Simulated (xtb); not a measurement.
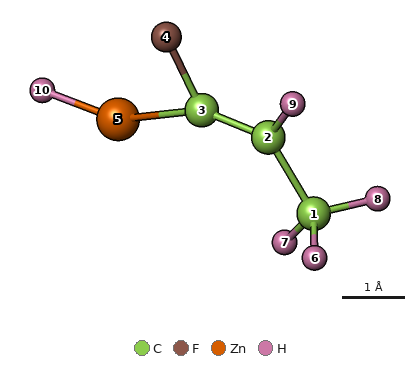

Fig. 1: The structure (ball-and-stick view, seen at a tilt; atoms are numbered from 1 in the order of the input). Sticks mark near contacts. Bond lengths as drawn: C–C 1.32 to 1.49 Å, C–F 1.41 Å, C–H 1.09 Å, C–Zn 1.96 Å and H–Zn 1.50 Å.

C₃H₅FZn: frequency calculation (part 1 of 2)

- system: C₃H₅FZn, SMILES CC=[C](F)[ZnH]
- method: GFN2-xTB (xtb 6.7.1 later snapshot)

The geometry was optimised with GFN2-xTB.

Input file (mol.xyz)
```
10

C     -0.33690200    -1.09394600     1.13209500
C      0.55466400    -0.65763300     0.02141100
C      0.36600900     0.45548800    -0.66417800
F      1.30351800     0.71856700    -1.68218000
Zn    -0.63632800     2.09627000    -1.04149400
H      0.23232900    -1.18678000     2.05621700
H     -1.14349800    -0.37810100     1.28331900
H     -0.76614300    -2.06966900     0.90799900
H      1.39154100    -1.30808000    -0.21137000
H     -0.88209100     3.37268500    -1.79892000
```

File .CHRG
```
0
```

File .UHF
```
0
```

File xcontrol
```
$hess
   step=0.005
$end
```

Run on 1 thread of Arm Neoverse N1, 24 GiB of memory available, shared host.

Launched with:
```bash
xtb -I xcontrol --hess --gfn2 --parallel 1 -- mol.xyz > run.log 2> xtb.err
```

What the program printed
```
* xtb version 6.7.1
   ID    Z sym.   atoms
    1    6 C      1-3
    2    9 F      4
    3   30 Zn     5
    4    1 H      6-10

           -------------------------------------------------
          |                Calculation Setup                |
           -------------------------------------------------

          program call               : xtb -I xcontrol --hess --gfn2 --parallel 1 -- mol.xyz
          coordinate file            : mol.xyz
          omp threads                :                     1

           -------------------------------------------------
          |                 G F N 2 - x T B                 |
           -------------------------------------------------

      * Hamiltonian:
        H0-scaling (s, p, d)           1.850000    2.230000    2.230000
        zeta-weighting                 0.500000
      * Dispersion:
        s8                             2.700000
        a1                             0.520000
        a2                             5.000000
        s9                             5.000000
      * Repulsion:
        kExp                           1.500000    1.000000
        rExp                           1.000000
      * Coulomb:
        alpha                          2.000000
        third order                    shell-resolved
        anisotropic                    true
        a3                             3.000000
        a5                             4.000000
        cn-shift                       1.200000
        cn-exp                         4.000000
        max-rad                        5.000000

          ...................................................
          :                      SETUP                      :
          :.................................................:
          :  # basis functions                  25          :
          :  # atomic orbitals                  25          :
          :  # shells                           15          :
          :  # electrons                        26          :
          :  max. iterations                   250          :
          :  Hamiltonian                  GFN2-xTB          :
          :  restarted?                      false          :
          :  GBSA solvation                  false          :
          :  PC potential                    false          :
          :  electronic temp.          300.0000000     K    :
          :  accuracy                    1.0000000          :
          :  -> integral cutoff          0.2500000E+02      :
          :  -> integral neglect         0.1000000E-07      :
          :  -> SCF convergence          0.1000000E-05 Eh   :
          :  -> wf. convergence          0.1000000E-03 e    :
          :  Broyden damping             0.4000000          :
          :  net charge                          0          :
          :  unpaired electrons                  0          :
          ...................................................

 iter      E             dE          RMSdq      gap      omega  full diag
   1    -14.2266532 -0.142267E+02  0.141E+01    3.93       0.0  T
   2    -14.2859356 -0.592825E-01  0.674E+00    4.57       1.0  T
   3    -14.2065764  0.793592E-01  0.509E+00    4.65       1.0  T
   4    -14.3410397 -0.134463E+00  0.151E+00    4.90       1.0  T
   5    -14.3530366 -0.119968E-01  0.472E-01    4.74       1.0  T
   6    -14.3545016 -0.146506E-02  0.137E-01    4.84       1.0  T
   7    -14.3545258 -0.242129E-04  0.599E-02    4.84       1.0  T
   8    -14.3545341 -0.829088E-05  0.233E-02    4.84       1.4  T
   9    -14.3545342 -0.110629E-06  0.197E-03    4.84      16.1  T
  10    -14.3545342 -0.628410E-08  0.979E-04    4.84      32.3  T
  11    -14.3545342 -0.644762E-09  0.352E-04    4.84      89.8  T

   *** convergence criteria satisfied after 11 iterations ***

         #    Occupation            Energy/Eh            Energy/eV
      -------------------------------------------------------------
         1        2.0000           -0.7981599             -21.7190
       ...           ...                  ...                  ...
         7        2.0000           -0.5053743             -13.7519
         8        2.0000           -0.4877192             -13.2715
         9        2.0000           -0.4793183             -13.0429
        10        2.0000           -0.4638893             -12.6231
        11        2.0000           -0.4595727             -12.5056
        12        2.0000           -0.3958641             -10.7720
        13        2.0000           -0.3908909             -10.6367 (HOMO)
        14                         -0.2129644              -5.7951 (LUMO)
        15                         -0.1903770              -5.1804
        16                         -0.0940213              -2.5585
        17                          0.0031500               0.0857
        18                          0.0168317               0.4580
       ...                                ...                  ...
        25                          0.6708189              18.2539
      -------------------------------------------------------------
                  HL-Gap            0.1779265 Eh            4.8416 eV
             Fermi-level           -0.3019276 Eh           -8.2159 eV

 SCC (total)                   0 d,  0 h,  0 min,  0.006 sec
 SCC setup                      ...        0 min,  0.000 sec (  1.598%)
 Dispersion                     ...        0 min,  0.000 sec (  0.859%)
 classical contributions        ...        0 min,  0.000 sec (  0.178%)
 integral evaluation            ...        0 min,  0.001 sec ( 12.114%)
 iterations                     ...        0 min,  0.003 sec ( 54.852%)
 molecular gradient             ...        0 min,  0.002 sec ( 27.816%)
 printout                       ...        0 min,  0.000 sec (  2.308%)

         :::::::::::::::::::::::::::::::::::::::::::::::::::::
         ::                     SUMMARY                     ::
         :::::::::::::::::::::::::::::::::::::::::::::::::::::
         :: total energy             -14.201614387722 Eh    ::
         :: gradient norm              0.000066292972 Eh/a0 ::
         :: HOMO-LUMO gap              4.841625474160 eV    ::
         ::.................................................::
         :: SCC energy               -14.354532682821 Eh    ::
         :: -> isotropic ES            0.045013621502 Eh    ::
         :: -> anisotropic ES          0.001153512292 Eh    ::
         :: -> anisotropic XC          0.004668492784 Eh    ::
         :: -> dispersion             -0.004979213542 Eh    ::
         :: repulsion energy           0.152918295099 Eh    ::
         :: add. restraining           0.000000000000 Eh    ::
         :: total charge              -0.000000000000 e     ::
         :::::::::::::::::::::::::::::::::::::::::::::::::::::

           -------------------------------------------------
          |                Numerical Hessian                |
           -------------------------------------------------
step length          :   0.00500
SCC accuracy         :   0.30000
Hessian scale factor :   1.00000
frozen atoms in %    :   0.00000    0
RMS gradient         :   0.00007
estimated CPU  time      0.00 min

writing file <hessian>, containing the non-mass-weighted Hessian matrix in atomic units (Eₕ/Bohr²).

 projected vibrational frequencies (cm⁻¹)
eigval :       -0.00    -0.00    -0.00    -0.00    -0.00     0.00
eigval :       84.96   145.74   212.76   214.93   259.23   336.46
eigval :      339.64   427.90   509.77   838.32   896.69  1004.09
eigval :     1033.65  1129.00  1253.58  1399.33  1470.72  1479.42
eigval :     1670.67  1700.48  3003.09  3011.45  3017.16  3022.38
           -------------------------------------------------
          |                Property Printout                |
           -------------------------------------------------

    * Orbital Energies and Occupations

         #    Occupation            Energy/Eh            Energy/eV
      -------------------------------------------------------------
         1        2.0000           -0.7981631             -21.7191
         2        2.0000           -0.6287076             -17.1080
         3        2.0000           -0.5953215             -16.1995
         4        2.0000           -0.5536526             -15.0657
         5        2.0000           -0.5277676             -14.3613
         6        2.0000           -0.5147302             -14.0065
         7        2.0000           -0.5053759             -13.7520
         8        2.0000           -0.4877193             -13.2715
         9        2.0000           -0.4793219             -13.0430
        10        2.0000           -0.4638906             -12.6231
        11        2.0000           -0.4595725             -12.5056
        12        2.0000           -0.3958646             -10.7720
        13        2.0000           -0.3908933             -10.6367 (HOMO)
        14                         -0.2129652              -5.7951 (LUMO)
        15                         -0.1903817              -5.1806
        16                         -0.0940262              -2.5586
        17                          0.0031484               0.0857
        18                          0.0168266               0.4579
        19                          0.1460364               3.9739
        20                          0.1734726               4.7204
        21                          0.2116143               5.7583
        22                          0.2155278               5.8648
        23                          0.3254285               8.8554
        24                          0.6066031              16.5065
        25                          0.6708139              18.2538
      -------------------------------------------------------------
                  HL-Gap            0.1779281 Eh            4.8417 eV
             Fermi-level           -0.3019293 Eh           -8.2159 eV

     #   Z          covCN         q      C6AA      α(0)
     1   6          3.757    -0.106    22.584     6.775
     2   6          2.887    -0.034    28.856     8.807
     3   6          2.608     0.028    27.370     8.556
     4   9          0.943    -0.243    11.676     4.037
     5  30          1.887     0.229   122.512    21.622
     6   1          0.925     0.052     2.296     2.369
     7   1          0.925     0.045     2.381     2.413
     8   1          0.925     0.052     2.296     2.370
     9   1          0.925     0.053     2.282     2.362
    10   1          0.887    -0.076     4.798     3.428

 Mol. C6AA /au·bohr⁶  :       1426.840192
 Mol. C8AA /au·bohr⁸  :      48929.610317
 Mol. α(0) /au        :         62.739920
```

Timing: the xtb run behind this (10 atoms in its input) took 0.27 s of wall time on one thread of Arm Neoverse N1. The machine was shared with other jobs.
